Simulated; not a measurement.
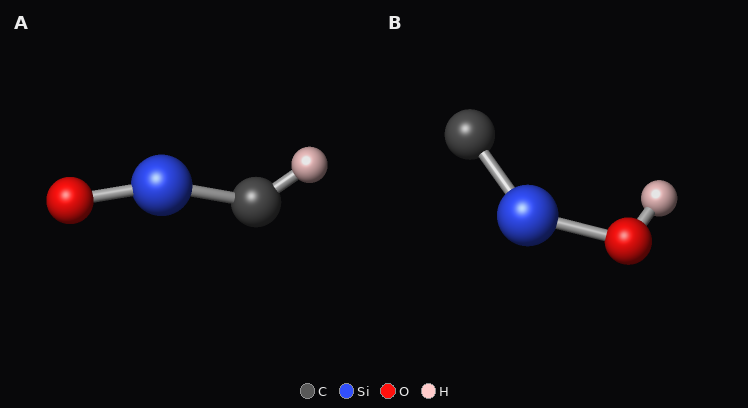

2 stationary structures of one formula. Charge −1, singlet. Geometries: PBE0-D4/def2-TZVPD. Electronic energies: RHF-CCSD(T) (frozen core)/def2-TZVPPD, without zero-point energy. No frequency run is at hand to confirm each as a minimum.

Question: Which is lowest in energy, and by how much?

Answer: A is lowest; B lies 1.983 eV above it (Cs).

Give E(B) − E(A) in eV at these levels too: r2SCAN-D4/def2-TZVPPD; ωB97M-V/def2-TZVPPD; RHF-CCSD(T) (frozen core)/def2-TZVPPD; PBE-D4/def2-TZVPPD; B3LYP-D4/def2-TZVPPD; PBE0-D4/def2-TZVPD; PBE0-D4/def2-TZVPPD.

```csv
level,E(B) − E(A) (eV)
r2SCAN-D4/def2-TZVPPD,+2.254
ωB97M-V/def2-TZVPPD,+2.121
RHF-CCSD(T) (frozen core)/def2-TZVPPD,+1.983
PBE-D4/def2-TZVPPD,+2.159
B3LYP-D4/def2-TZVPPD,+2.150
PBE0-D4/def2-TZVPD,+2.194
PBE0-D4/def2-TZVPPD,+2.172
```

Time and hardware: 14 timed runs behind this (inputs of 4 atoms) took 0.9 to 16 s of wall time each (median 2.3 s), on 2 threads of Arm Neoverse V2. The hosts were shared, and the program was a development build.
